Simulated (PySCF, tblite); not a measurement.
# C₄H₉GeNS: geometry, infrared bands and NMR shifts

What infrared bands and NMR shifts should C₄H₉GeNS (`[NH2][Ge@H]1[CH2]CC=C[S]1`) show?

Programs: tblite 0.8.0 and PySCF 2.14.0, with density-fitted response routines of our own. Each step states its level of theory. These are calculated values for one molecule in the gas phase, unless marked as measured. Atoms are numbered from 0 throughout.

## (1) Starting geometry

16 atoms, charge 0, multiplicity 1; geometry from: force field or distance geometry start.

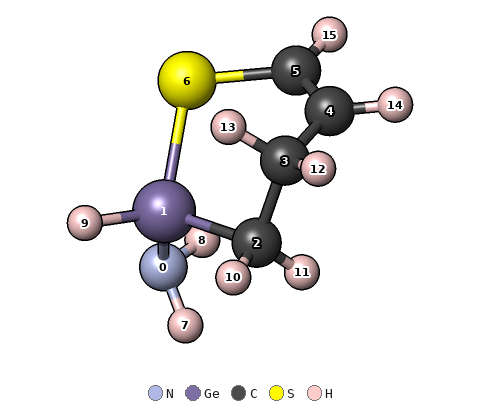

As it starts; nitrogen light blue, germanium purple, carbon dark grey, sulfur yellow, hydrogen pink, atoms numbered.

## (2) Relaxing the molecule with GFN2-xTB

What the job is given:

```
{"job": {"kind": "relax", "xc": "GFN2-xTB", "basis": "xTB"}, "charge": 0, "multiplicity": 1}
N      2.671400     0.665100     0.069000
Ge     1.200700     0.070500    -0.890200
C      0.171300    -1.292100     0.110300
C     -1.281300    -0.858900    -0.160600
C     -1.713300     0.326600     0.603800
C     -1.359500     1.579300     0.326900
S     -0.236900     1.783900    -1.089800
H      3.086300    -0.090600     0.650600
H      2.407200     1.423300     0.767300
H      1.628300    -0.461200    -2.247900
H      0.322200    -2.260900    -0.380700
H      0.436900    -1.238000     1.162900
H     -1.970900    -1.724400    -0.048600
H     -1.297100    -0.563100    -1.236800
H     -2.390200     0.209200     1.454100
H     -1.682600     2.440200     0.898300
```

Started as:

```console
$ OMP_NUM_THREADS=1 python probes_run.py task.json out
```

This one command runs all jobs of the session in turn.

What it wrote:

```text
step      E/eV     max force
  0    -577.52655    1.659
  1    -577.67038    0.835
  2    -577.73311    0.682
  3    -577.79235    0.669
  4    -577.83620    0.624
  5    -577.86290    0.413
  6    -577.88584    0.350
  7    -577.90339    0.383
  8    -577.92385    0.615
  9    -577.94533    0.600
 10    -577.96310    0.316
 11    -577.97277    0.219
 12    -577.97934    0.207
 13    -577.98634    0.277
 14    -577.99293    0.264
 15    -577.99840    0.213
 16    -578.00203    0.157
 17    -578.00437    0.112
 18    -578.00612    0.102
 19    -578.00750    0.104
 20    -578.00876    0.114
 21    -578.00999    0.093
 22    -578.01107    0.124
 23    -578.01205    0.115
 24    -578.01302    0.113
 25    -578.01398    0.112
 26    -578.01484    0.074
 27    -578.01554    0.082
 28    -578.01614    0.074
 29    -578.01672    0.085
 30    -578.01721    0.065
 31    -578.01757    0.046
 32    -578.01790    0.048
 33    -578.01828    0.063
 34    -578.01872    0.069
 35    -578.01913    0.052
 36    -578.01940    0.035
 37    -578.01961    0.037
 38    -578.01985    0.039
 39    -578.02014    0.046
 40    -578.02043    0.041
 41    -578.02065    0.038
 42    -578.02080    0.039
 43    -578.02094    0.036
 44    -578.02110    0.036
 45    -578.02128    0.030
 46    -578.02145    0.040
 47    -578.02165    0.040
 48    -578.02190    0.040
 49    -578.02225    0.056
 50    -578.02263    0.056
 51    -578.02297    0.053
 52    -578.02328    0.058
 53    -578.02363    0.049
 54    -578.02408    0.074
 55    -578.02459    0.075
 56    -578.02489    0.095
 57    -578.02532    0.068
 58    -578.02569    0.053
 59    -578.02652    0.066
 60    -578.02694    0.056
 61    -578.02758    0.070
 62    -578.02797    0.073
 63    -578.02835    0.038
 64    -578.02831    0.118
 65    -578.02866    0.063
 66    -578.02879    0.038
 67    -578.02888    0.029
 68    -578.02904    0.031
 69    -578.02914    0.037
 70    -578.02926    0.030
 71    -578.02933    0.019
 72    -578.02940    0.021
 73    -578.02947    0.026
 74    -578.02956    0.031
 75    -578.02966    0.032
 76    -578.02978    0.029
 77    -578.02990    0.030
 78    -578.03002    0.025
 79    -578.03014    0.035
 80    -578.03024    0.022
 81    -578.03036    0.018
 82    -578.03044    0.019
 83    -578.03053    0.024
 84    -578.03059    0.022
 85    -578.03063    0.016
 86    -578.03066    0.016
 87    -578.03070    0.018
 88    -578.03075    0.023
 89    -578.03082    0.026
 90    -578.03092    0.025
 91    -578.03102    0.020
 92    -578.03113    0.021
 93    -578.03120    0.023
 94    -578.03126    0.027
 95    -578.03132    0.023
 96    -578.03138    0.022
 97    -578.03145    0.023
 98    -578.03152    0.018
 99    -578.03159    0.016
100    -578.03165    0.017
101    -578.03171    0.017
102    -578.03178    0.024
103    -578.03186    0.030
104    -578.03194    0.028
105    -578.03202    0.020
106    -578.03208    0.018
107    -578.03216    0.019
108    -578.03226    0.032
109    -578.03240    0.033
110    -578.03256    0.089
111    -578.03267    0.044
112    -578.03288    0.035
113    -578.03315    0.035
114    -578.03337    0.031
115    -578.03370    0.040
116    -578.03436    0.061
117    -578.03506    0.063
118    -578.03590    0.061
119    -578.03618    0.054
120    -578.03664    0.056
121    -578.03694    0.054
122    -578.03785    0.045
123    -578.03845    0.060
124    -578.03874    0.039
125    -578.03888    0.034
126    -578.03899    0.031
127    -578.03910    0.019
128    -578.03923    0.025
129    -578.03929    0.019
130    -578.03933    0.015
131    -578.03935    0.012
132    -578.03937    0.009
```

The steps of the relaxation: (not every step is listed)

```csv
step,energy from step 0 (eV),largest force (eV/Å)
0,0.0000,1.6587
1,-0.1438,0.8351
2,-0.2066,0.6823
3,-0.2658,0.6693
4,-0.3096,0.6243
5,-0.3363,0.4133
6,-0.3593,0.3498
7,-0.3768,0.3832
8,-0.3973,0.6148
19,-0.4810,0.1042
30,-0.4907,0.0651
41,-0.4941,0.0379
52,-0.4967,0.0577
63,-0.5018,0.0385
74,-0.5030,0.0310
85,-0.5041,0.0164
96,-0.5048,0.0220
107,-0.5056,0.0192
118,-0.5093,0.0611
127,-0.5125,0.0189
128,-0.5127,0.0251
129,-0.5127,0.0190
130,-0.5128,0.0148
131,-0.5128,0.0124
132,-0.5128,0.0095
```

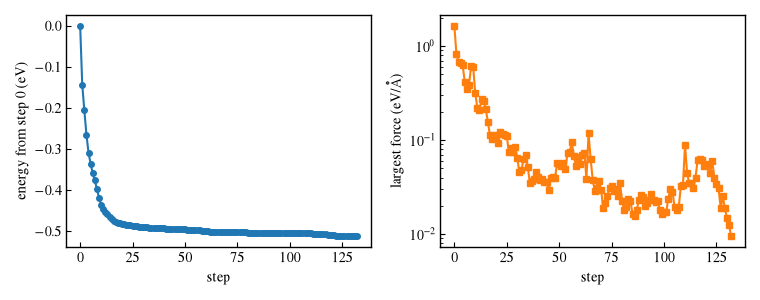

Energy and largest force along the relaxation.

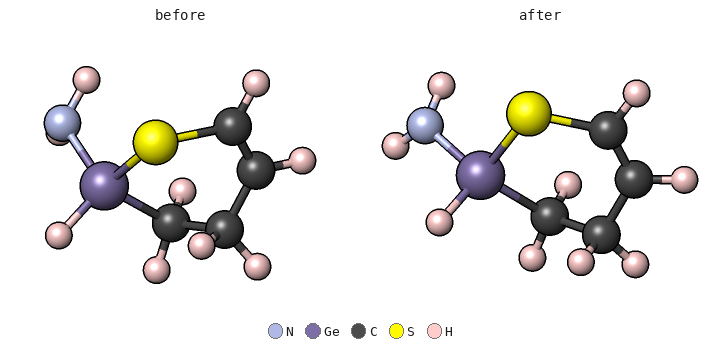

Before and after, at one scale.

Distances of close pairs at the start and the end, largest changes first:

```csv
bond,before (Å),after (Å),change (Å)
C5–S6,1.819,1.764,-0.055
N0–H8,1.064,1.010,-0.054
N0–Ge1,1.854,1.818,-0.035
N0–H7,1.040,1.009,-0.031
C3–C4,1.475,1.499,+0.024
Ge1–C2,1.979,2.003,+0.024
Ge1–S6,2.246,2.222,-0.023
C3–H12,1.112,1.092,-0.020
```

The final coordinates are the input of the step that follows.

## (3) Infrared spectrum with GFN2-xTB

What the job is given:

```
{"job": {"kind": "ir", "xc": "GFN2-xTB", "basis": "xTB"}, "charge": 0, "multiplicity": 1}
N      2.881645     0.616072    -0.031940
Ge     1.231696     0.210083    -0.679432
C      0.100589    -1.170591     0.229570
C     -1.361440    -0.961542    -0.166051
C     -1.935471     0.307196     0.389992
C     -1.424051     1.526705     0.295155
S      0.045548     2.081562    -0.507328
H      3.598883    -0.089896    -0.098226
H      2.929674     1.050216     0.878933
H      1.492777    -0.140027    -2.136363
H      0.424436    -2.169220    -0.062942
H      0.210008    -1.089018     1.312602
H     -1.958401    -1.808651     0.179460
H     -1.431167    -0.934712    -1.260848
H     -2.872455     0.208290     0.922043
H     -1.939869     2.372475     0.723963
```

What it wrote:

```text
mode    cm-1     km/mol
  1      34.4      1.27
  2     121.3      6.76
  3     147.1      2.16
  4     166.4     36.07
  5     201.0      2.60
  6     218.5      3.43
  7     301.7      2.42
  8     387.7     20.99
  9     423.5      2.86
 10     478.4    193.38
 11     538.6    101.20
 12     563.8     28.16
 13     604.0     74.73
 14     625.4    104.99
 15     653.0     34.35
 16     705.5     19.26
 17     718.5     25.77
 18     782.2    110.83
 19     792.5    111.99
 20     877.3      0.74
 21     918.2      4.83
 22     961.6      5.95
 23    1078.3      7.24
 24    1110.5      6.12
 25    1162.7      9.01
 26    1234.8      3.64
 27    1252.9      1.71
 28    1303.6     31.25
 29    1337.3      7.26
 30    1446.7      0.56
 31    1477.9      1.59
 32    1479.3     37.42
 33    1671.4     38.71
 34    1850.1    404.98
 35    2900.0     27.57
 36    2957.0     40.69
 37    2965.8     30.91
 38    2976.5     52.52
 39    3047.6     27.59
 40    3076.2     22.01
 41    3428.0      5.33
 42    3463.8      1.65
```

Which atoms move in the most intense modes:

```csv
cm⁻¹,km/mol,atoms
478,193.4,"N0 36 %, H8 32 %, H7 23 %"
539,101.2,"C2 55 %, Ge1 15 %"
604,74.7,"H9 47 %, C4 14 %"
625,105.0,"H9 31 %, N0 20 %, H8 16 %, Ge1 13 %"
782,110.8,"H8 32 %, H9 26 %, H7 25 %, N0 13 %"
792,112.0,"C2 23 %, H10 21 %, H11 14 %"
1850,405.0,H9 98 %
2976,52.5,"H10 72 %, H12 15 %"
```

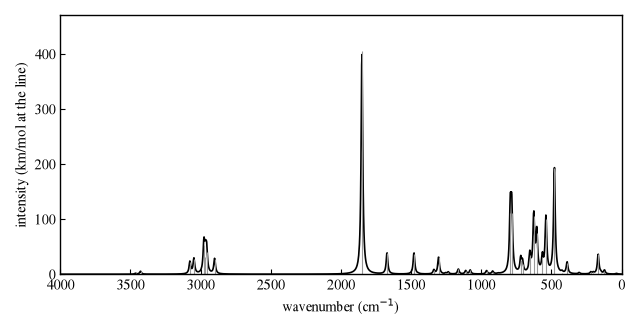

The infrared spectrum from these modes, unscaled. Lines are broadened to a width of 14 cm⁻¹ (Lorentzian).

## (4) Nuclear shieldings: PBE0/pcSseg-1

Same as in step 3 but for these lines:

```diff
@@ -1,2 +1,2 @@
-{"job": {"kind": "ir", "xc": "GFN2-xTB", "basis": "xTB"}, "charge": 0, "multiplicity": 1}
+{"job": {"kind": "nmr", "xc": "PBE0", "basis": "pcSseg-1"}, "charge": 0, "multiplicity": 1}
 N      2.881645     0.616072    -0.031940
```

With the program's defaults for keys left out, this is: GIAO PBE0/pcSseg-1 NMR shielding, non-relativistic, gas phase.

What it wrote:

```text
coarse grid: 61824 points
cycle   1  E = -2686.7886751813  dE =  1.580e-01  |g| = 9.869e-01  |ddm| = 3.856e+00
cycle   2  E = -2686.7297799583  dE =  5.890e-02  |g| = 1.105e+00  |ddm| = 1.257e+00
cycle   3  E = -2686.8886165906  dE = -1.588e-01  |g| = 1.217e-01  |ddm| = 8.051e-01
cycle   4  E = -2686.8911821128  dE = -2.566e-03  |g| = 5.542e-02  |ddm| = 1.424e-01
cycle   5  E = -2686.8918045193  dE = -6.224e-04  |g| = 1.028e-02  |ddm| = 5.201e-02
cycle   6  E = -2686.8918284074  dE = -2.389e-05  |g| = 3.590e-03  |ddm| = 1.368e-02
cycle   7  E = -2686.8918312320  dE = -2.825e-06  |g| = 1.240e-03  |ddm| = 3.751e-03
final grid: 128960 points
cycle   8  E = -2686.8918501595  dE =  6.872e-07  |g| = 2.115e-03  |ddm| = 3.693e-03
cycle   9  E = -2686.8918475440  dE =  2.616e-06  |g| = 3.804e-03  |ddm| = 5.268e-03
cycle  10  E = -2686.8918513118  dE = -3.768e-06  |g| = 1.971e-04  |ddm| = 3.414e-03
cycle  11  E = -2686.8918513212  dE = -9.413e-09  |g| = 3.284e-05  |ddm| = 2.222e-04
cycle  12  E = -2686.8918513214  dE = -1.933e-10  |g| = 6.029e-06  |ddm| = 3.077e-05
converged SCF energy = -2686.8918513214

GIAO shielding tensors (ppm)
atom      isotropic    diamagn.    paramagn.     s11        s22        s33       span
  0 N      251.538     318.771     -67.233    208.873    264.946    280.796     71.923
  1 Ge    1307.282    2755.877   -1448.595   1188.266   1314.887   1418.692    230.426
  2 C      168.787     252.345     -83.558    157.528    163.951    184.882     27.354
  3 C      162.425     247.817     -85.392    152.232    163.932    171.111     18.878
  4 C       54.591     254.115    -199.524    -56.017     59.210    160.579    216.596
  5 C       54.616     256.740    -202.124    -55.601     69.776    149.672    205.273
  6 S      586.935    1057.166    -470.230    427.848    572.661    760.298    332.450
  7 H       31.503      30.317       1.185     22.997     26.609     44.902     21.905
  8 H       31.614      31.742      -0.128     23.321     28.267     43.254     19.934
  9 H       26.079      28.730      -2.651     19.383     20.996     37.857     18.473
 10 H       30.627      31.486      -0.859     25.747     28.599     37.535     11.788
 11 H       30.900      32.196      -1.296     26.922     28.825     36.953     10.032
 12 H       29.213      29.785      -0.572     23.440     27.415     36.782     13.342
 13 H       29.406      30.259      -0.853     26.055     27.167     34.997      8.943
 14 H       25.563      29.653      -4.090     22.641     26.092     27.957      5.315
 15 H       25.552      29.217      -3.665     21.129     26.109     29.417      8.289
```

Wall time 64 s (1 thread of Arm Neoverse N1, shared host); peak memory 1 GiB.

The references, computed at this level on geometries of the same kind, shield at (ppm): 1H TMS 31.72, 13C TMS 186.9, 15N NH3 267.7, 33S CS2 504, 73Ge GeMe4 1331. Their shielding less the atom's gives the shift. The references are single molecules in the gas phase, so shifts against H2O, NH3, PH3, H3PO4 or CFCl3 are not on the usual liquid scales and can be off by tens of ppm. Atoms listed in one row are averaged.

```csv
atoms,environment,σ (ppm),δ (ppm)
C4,alkene CH,54.6,132.3
C5,alkene CH,54.6,132.3
C3,allylic sp3 CH2,162.4,24.5
C2,sp3 CH2 bonded to Ge,168.8,18.1
H15,hydrogen on an alkene CH,25.55,6.17
H14,hydrogen on an alkene CH,25.56,6.15
H9,"hydrogen on a germanium bonded to C, N, S, in a 6-membered ring",26.08,5.64
H12,hydrogen on an allylic sp3 CH2,29.21,2.50
H13,hydrogen on an allylic sp3 CH2,29.41,2.31
H10,hydrogen on an sp3 CH2 bonded to Ge,30.63,1.09
H11,hydrogen on an sp3 CH2 bonded to Ge,30.90,0.82
"H7, H8",hydrogen on a nitrogen bonded to Ge,31.56,0.16
N0,"nitrogen bonded to Ge, 2 H",251.5,16.2
Ge1,"germanium bonded to C, N, S, H, in a 6-membered ring",1307,24
S6,"sulfur bonded to C, Ge, in a 6-membered ring",587,-83
```

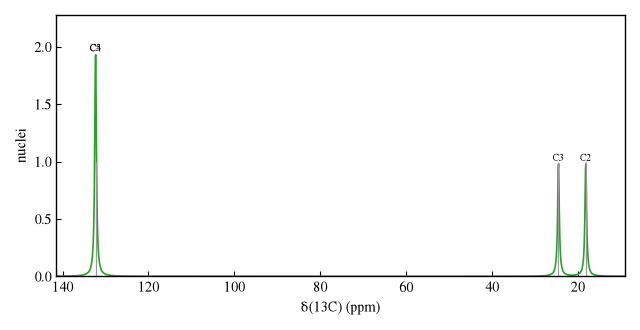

13C lines at the computed shifts, without couplings. Lines are broadened to a width of 0.46 ppm (Lorentzian).

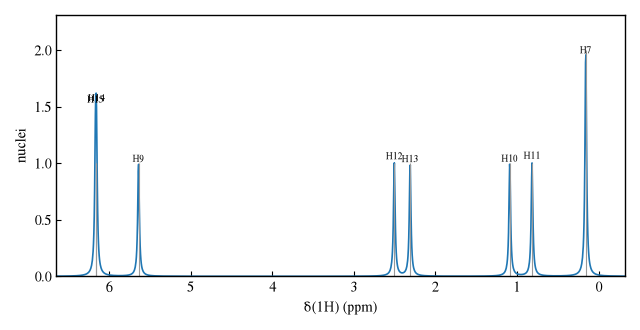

1H lines at the computed shifts, without couplings. Lines are broadened to a width of 0.02 ppm (Lorentzian).

The run also stored atomic charges by several schemes (e):

```csv
atoms,Mulliken,IAO,Hirshfeld,ESP fit
N0,-0.66,-0.80,-0.33,-0.95
Ge1,0.68,0.83,0.39,0.75
C2,-0.47,-0.51,-0.15,-0.57
C3,-0.18,-0.26,-0.07,0.30
C4,-0.16,-0.18,-0.06,-0.33
C5,-0.24,-0.27,-0.08,-0.18
S6,-0.14,-0.12,-0.09,-0.25
```

Hirshfeld charges:

N0 -0.33; Ge1 0.39; C2 -0.15; C3 -0.07; C4 -0.06; C5 -0.08; S6 -0.09; H7 0.11; H8 0.11; H9 -0.07; H10 0.04; H11 0.03; H12 0.04; H13 0.04; H14 0.04; H15 0.05

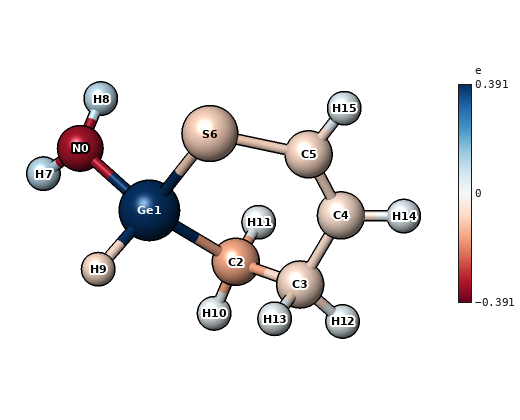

Hirshfeld charges, as colours on the atoms.

Mayer bond orders: N0–Ge1 0.99, Ge1–C2 0.90, C2–C3 1.01, C3–C4 1.05, C4–C5 1.88, C5–S6 1.04, S6–Ge1 0.98.

Ring of atoms Ge1, C2, C3, C4, C5, S6: NICS(0) -2.0, NICS(1) -2.3, NICS(1)zz 3.6 ppm (means of both faces).

## (5) Results

| quantity | value |
| --- | --- |
| strongest single infrared mode (GFN2-xTB) | 1850 cm⁻¹, 405 km/mol |
| zero-point energy (GFN2-xTB) | 75.0 kcal/mol |
| 13C shifts against TMS (PBE0/pcSseg-1) | 132.3, 132.3, 24.5, 18.1 ppm |
| 1H shifts against TMS (PBE0/pcSseg-1, means over atoms taken as alike) | 6.17, 6.15, 5.64, 2.50, 2.31, 1.09, 0.82, 0.16 ppm |
| 15N shifts against NH3 (PBE0/pcSseg-1) | 16.2 ppm |
| 73Ge shifts against GeMe4 (PBE0/pcSseg-1) | 24 ppm |
| 33S shifts against CS2 (PBE0/pcSseg-1) | -83 ppm |

**Reading.** The optimisation took 132 steps and gained 0.513 eV; among the close pairs (by a distance rule), C5–S6 changed most, from 1.819 to 1.764 Å. All 42 modes are real, so the xTB geometry is a minimum. The strongest single mode, at 1850 cm⁻¹, moves mainly H9. Unscaled tight-binding wavenumbers are off by several per cent, some by more. Its intensities can rank the bands wrongly. At PBE0/pcSseg-1: Shielding is most anisotropic at S6 (span 332 ppm, paramagnetic term -470 ppm). Spin-orbit coupling is left out, which matters for shieldings and couplings at and beside the heavy atoms.
